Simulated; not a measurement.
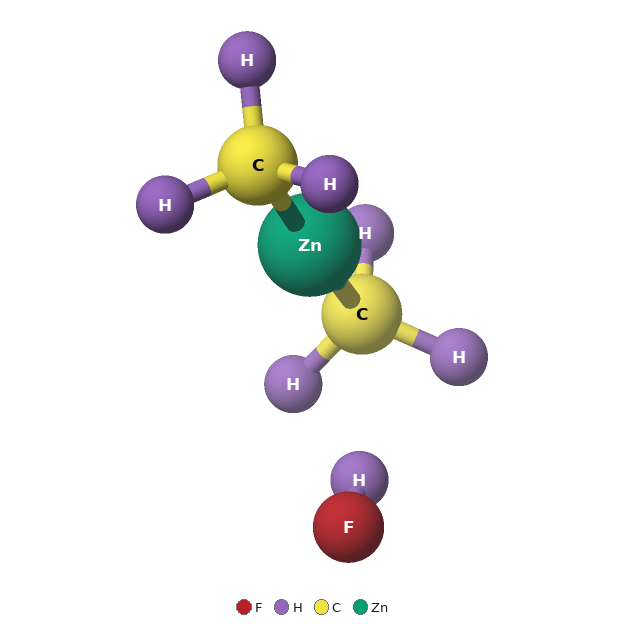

The computed structure is the end point of a PBE0-D4/def2-TZVP optimisation. Properties computed with RKS PBE0-D4/def2-TZVP.

What does the calculation give?

The species is C2H7FZn (`F.[CH3][Zn][CH3]`).
- dipole moment: 2.03 D
- dispersion correction: −11.9 kJ/mol

Timing: the PBE0-D4/def2-TZVP relaxation behind this (11 atoms in its input) needed 15 s (wall time) on one NVIDIA H100 GPU, with 2 threads (processor not recorded). The GPU was shared, so the time is rough. The program was a development build.
